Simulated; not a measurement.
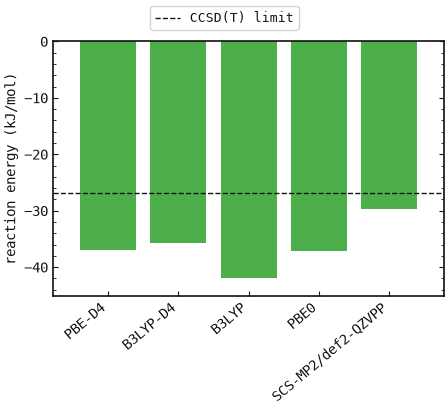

Electronic reaction energy of BGeH₄OF (B[O][GeH2][F]) + HF (F) → GeH₂F₂ ([F][GeH2][F]) + BH₃O (BO) (SMILES in brackets) at several levels (functionals in def2-TZVPP unless a basis is named), isolated molecules at PBE0-D4 triple-zeta geometries, minima by their frequencies, no zero-point or thermal terms. The line is frozen-core CCSD(T) at the basis limit (MP2 extrapolated from triple and quadruple zeta, plus CCSD(T) less MP2 in a smaller set). No dispersion term is added to B3LYP and PBE0. The distance of SCS-MP2/def2-QZVPP to the limit includes basis error.

> Which level comes closest to the line (CCSD(T) limit), and which misses most?

Closest SCS-MP2/def2-QZVPP (−29.8 kJ/mol), against −26.8 kJ/mol; farthest B3LYP (−41.8 kJ/mol).

> Give the values.

```tsv
level	kJ/mol	less CCSD(T) limit
PBE-D4	−36.9	−10.1
B3LYP-D4	−35.8	−9.0
B3LYP	−41.8	−15.0
PBE0	−37.1	−10.3
SCS-MP2/def2-QZVPP	−29.8	−3.0
CCSD(T) limit	−26.8	0.0
```

Known limits of this run: no scalar relativity up to krypton; outer-core shells are correlated without core-valence functions, which makes the correlated values less sure; one conformer of each flexible molecule.
